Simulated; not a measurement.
# Band structure of WSi₂N₄ monolayer in an electric field

WSi₂N₄ monolayer; a = 2.890 Å in the plane. Computed with PBE (a plane-wave cutoff of 420 eV and 18 × 18 × 1 k-points). The field stands at right angles to the layer. Each panel has its zero at its own valence-band top.

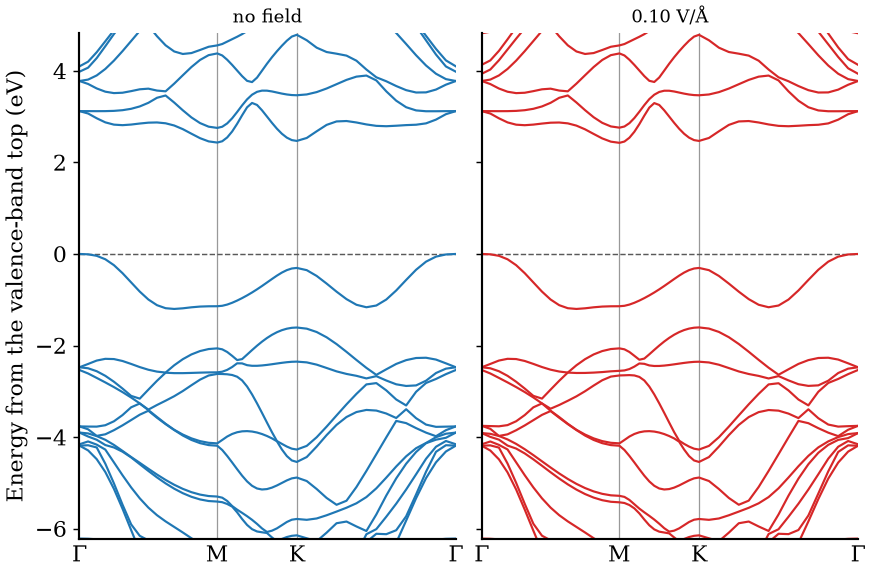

| field | gap on the path (eV) | smallest vertical gap (eV) | valence top | conduction bottom |
| --- | --- | --- | --- | --- |
| no field | 2.43 | 2.77 | Γ | M |
| 0.10 V/Å | 2.43 | 2.77 | Γ | M |

The gap on this path changes by less than 0.01 eV. Gaps from PBE tend to fall short of measured ones, often by a third or more. Spin–orbit coupling is left out.

Wall times of the underlying runs (PBE-D3(BJ), Si2WN4, 7 atoms, k-mesh 18×18×1, cutoff 420 eV), all on 2 threads of Arm Neoverse V2, shared host:

| run | wall time |
| --- | --- |
| SCF, bands and DOS | 23 s |
| SCF and bands | 25 s |
